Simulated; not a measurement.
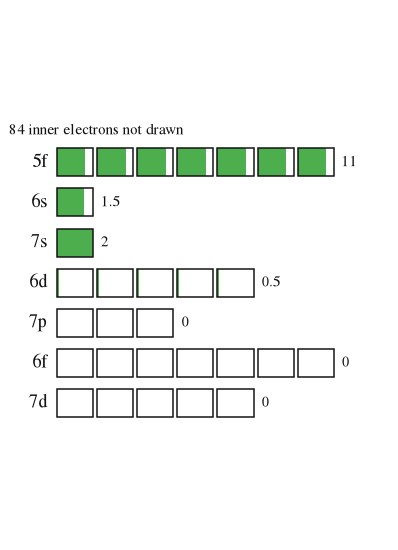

The outer shells as the input fills them: a box for each of the 2l + 1 orbitals, shaded by the share of the shell that is filled, with the electron count at the right.

**Es: atomic calculation**

System: the neutral einsteinium atom in the configuration [Xe] 4f14 5d10 5f11 6s1.5 6p6 6d0.5 7s2 (5f5/2: 6, 5f7/2: 5, 6d3/2: 0.5).
Method: Dirac Kohn-Sham, B86b exchange with PBE correlation, spin-unpolarised, spherical densities, finite nucleus (the in-house radial solver).

## Input file
```
Z 99
configuration [Xe] 4f14 5d10 5f11 6s1.5 6p6 7s2 6d0.5 7p0 6f0 7d0
relativity Dirac
functional b86_mgc,pbe
spin unpolarised
j_filling energy
nucleus finite rms 5.8505 fm
c 137.035999084
```

Energies in input and log are in hartree, lengths in bohr (the nuclear radius in fm).

Launched within a batch (the task file carries these settings):
```bash
python <driver script> task.json out
```

## The program's output
```
1s1/2   1   2.0000       -5093.41514820
2s1/2   1   2.0000        -978.85298974
2p1/2   1   2.0000        -947.72607016
2p3/2   1   4.0000        -743.77401195
3s1/2   1   2.0000        -252.76589910
3p1/2   1   2.0000        -238.21564729
3p3/2   1   4.0000        -190.32594155
3d3/2   1   4.0000        -167.34349123
3d5/2   1   6.0000        -158.07017644
4s1/2   1   2.0000         -67.07178112
4p1/2   1   2.0000         -60.29701433
4p3/2   1   4.0000         -47.35816744
4d3/2   1   4.0000         -36.63016351
4d5/2   1   6.0000         -34.31988980
4f5/2   1   6.0000         -20.18550059
4f7/2   1   8.0000         -19.54806338
5s1/2   1   2.0000         -15.36055521
5p1/2   1   2.0000         -12.57560684
5p3/2   1   4.0000          -9.26029805
5d3/2   1   4.0000          -5.17590294
5d5/2   1   6.0000          -4.68426230
5f5/2   1   6.0000          -0.26601121
5f7/2   1   5.0000          -0.19958834
6s1/2   1   1.5000          -2.18141879
6p1/2   1   2.0000          -1.35482906
6p3/2   1   4.0000          -0.84179352
7s1/2   1   2.0000          -0.16240814
6d3/2   1   0.5000          -0.05561396
6d5/2   1   0.0000          -0.03731225
7p1/2   1   0.0000          -0.05500059
7p3/2   1   0.0000          -0.03114559
6f5/2   1   0.0000           0.00025458
6f7/2   1   0.0000           0.00025458
7d3/2   1   0.0000           0.00016434
7d5/2   1   0.0000           0.00016434
Etot -33970.634920912365
Ekin 43414.16884148236
Encl -89368.85064281279
Eh 12535.968199195235
Exc -551.9213187771741
err 1.4347212602995966e-09
it 16
```

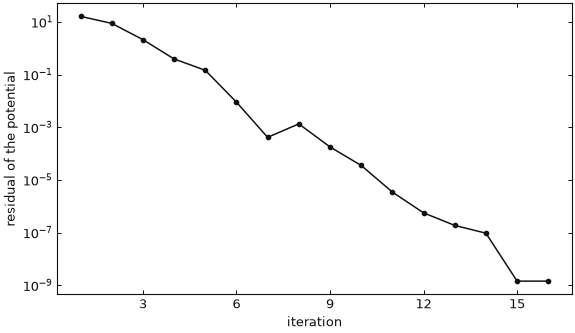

Convergence: residual of the potential against the iteration. The residual comes down, with one marked jump up, by a factor of about 3, at step 8. It goes from 16 to 1.4×10⁻⁹ in 16 steps.

## Orbitals

| orbital | occupation | energy (eV) | ⟨r⟩ (bohr) | outer maximum (bohr) |
| --- | --- | --- | --- | --- |
| 1s | 2 | −138598.9 | 0.01220 | 0.00707 |
| 2s | 2 | −26635.9 | 0.05031 | 0.0433 |
| 2p1/2 | 2 | −25788.9 | 0.04024 | 0.0301 |
| 2p3/2 | 4 | −20239.1 | 0.05148 | 0.0400 |
| 3s | 2 | −6878.1 | 0.1315 | 0.123 |
| 3p1/2 | 2 | −6482.2 | 0.1229 | 0.113 |
| 3p3/2 | 4 | −5179.0 | 0.1430 | 0.132 |
| 3d3/2 | 4 | −4553.6 | 0.1227 | 0.101 |
| 3d5/2 | 6 | −4301.3 | 0.1285 | 0.106 |
| 4s | 2 | −1825.1 | 0.2839 | 0.272 |
| 4p1/2 | 2 | −1640.8 | 0.2808 | 0.267 |
| 4p3/2 | 4 | −1288.7 | 0.3193 | 0.304 |
| 4d3/2 | 4 | −996.758 | 0.3132 | 0.291 |
| 4d5/2 | 6 | −933.892 | 0.3243 | 0.301 |
| 4f5/2 | 6 | −549.275 | 0.3076 | 0.252 |
| 4f7/2 | 8 | −531.930 | 0.3129 | 0.256 |
| 5s | 2 | −417.982 | 0.5788 | 0.555 |
| 5p1/2 | 2 | −342.200 | 0.5965 | 0.566 |
| 5p3/2 | 4 | −251.986 | 0.6776 | 0.640 |
| 5d3/2 | 4 | −140.843 | 0.7427 | 0.679 |
| 5d5/2 | 6 | −127.465 | 0.7706 | 0.702 |
| 6s | 1.5 | −59.359 | 1.277 | 1.17 |
| 6p1/2 | 2 | −36.867 | 1.424 | 1.26 |
| 6p3/2 | 4 | −22.906 | 1.703 | 1.48 |
| 5f5/2 | 6 | −7.239 | 1.124 | 0.839 |
| 5f7/2 | 5 | −5.431 | 1.169 | 0.857 |
| 7s | 2 | −4.419 | 3.778 | 3.17 |
| 6d3/2 | 0.5 | −1.513 | 3.291 | 2.18 |
| 7p1/2 | 0 | −1.497 | 5.207 | 4.17 |
| 6d5/2 | 0 | −1.015 | 3.729 | 2.38 |
| 7p3/2 | 0 | −0.848 | 6.475 | 5.11 |

## Slater integrals of the outer shells (hartree)

```csv
integral,value
"F0(6d3/2,6d3/2)",0.2806
"F2(6d3/2,6d3/2)",0.1356
"F4(6d3/2,6d3/2)",0.0863
"F0(6d3/2,7s1/2)",0.2538
"G2(6d3/2,7s1/2)",0.1052
"F0(6d3/2,5f7/2)",0.3724
"F2(6d3/2,5f7/2)",0.1022
"F4(6d3/2,5f7/2)",0.0516
"G1(6d3/2,5f7/2)",0.0611
"G3(6d3/2,5f7/2)",0.0428
"G5(6d3/2,5f7/2)",0.0314
"F0(6d3/2,5f5/2)",0.3740
"F2(6d3/2,5f5/2)",0.0989
"F4(6d3/2,5f5/2)",0.0490
"G1(6d3/2,5f5/2)",0.0547
"G3(6d3/2,5f5/2)",0.0392
"G5(6d3/2,5f5/2)",0.0291
"F0(6d3/2,7p1/2)",0.2043
"F2(6d3/2,7p1/2)",0.0845
"G1(6d3/2,7p1/2)",0.0842
```

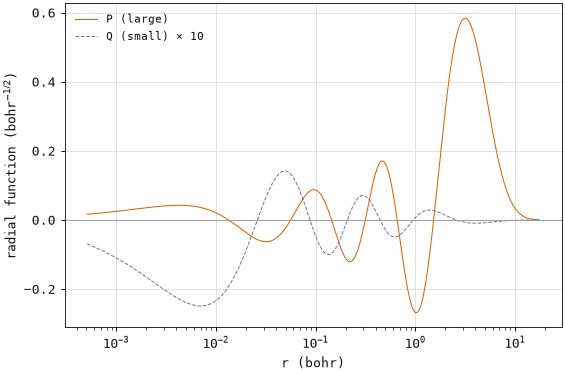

The large and small radial components of one occupied spinor. It is 7s1/2. The spinor has κ = −1: the large component has l = 0 and 6 radial nodes (r = 0.0134, 0.0562, 0.145, 0.315, 0.660 and 1.53 bohr), the small one has l = 1. The small component carries 0.0039 % of the norm; ⟨r⟩ = 3.78 bohr and the eigenvalue is −4.42 eV. The nodes of P give n − l − 1 and its extent picks the shell; Q has as many nodes as P for κ < 0 and one more for κ > 0.

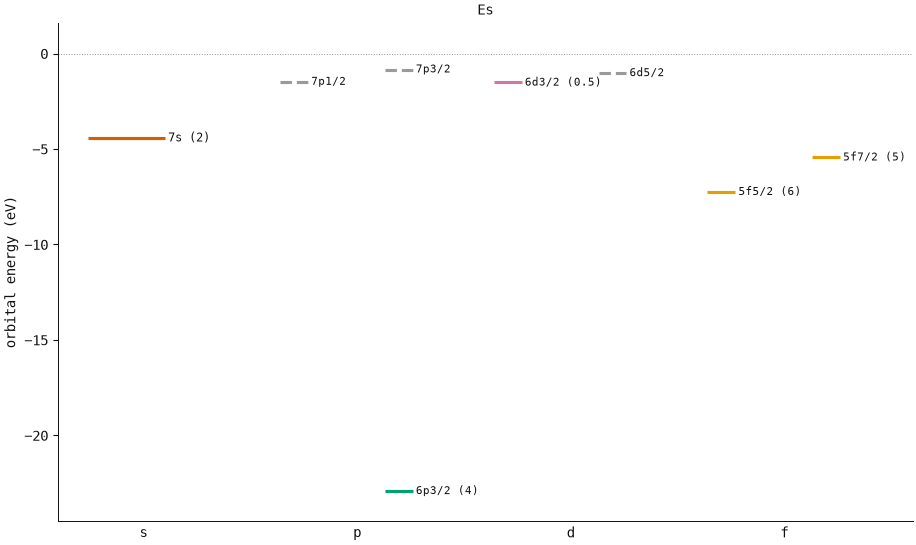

The outer levels are drawn by angular momentum (occupations in brackets, the lower j at the left of each column, empty levels dashed). The highest occupied level is 6d3/2 at −1.51 eV. From the top down the occupied levels run 6d3/2 (−1.51 eV), 7s (−4.42 eV), 5f7/2 (−5.43 eV), 5f5/2 (−7.24 eV), 6p3/2 (−22.9 eV). The lowest empty level drawn is 7p1/2 at −1.50 eV. Spin-orbit splittings: 7p 0.649 eV, 6d 0.498 eV, 5f 1.81 eV. The open 5f and 6s shells lie under a filled one.

## Key numbers

- outcome: converged
- total energy: −33970.6349 hartree
- kinetic energy: 43414.1688 hartree
- electron–nucleus energy: −89368.8506 hartree
- Hartree energy: 12535.9682 hartree
- exchange–correlation energy: −551.921319 hartree
- radius at density 0.001 e/bohr³: 5.09 bohr
- SCF iterations: 16
- hardware: 1 thread of Arm Neoverse N1, 45 GiB of memory available, shared host

The run behind this needed 0.33 s (wall time) on one thread of Arm Neoverse N1. The machine was shared with other jobs, which can slow a run.
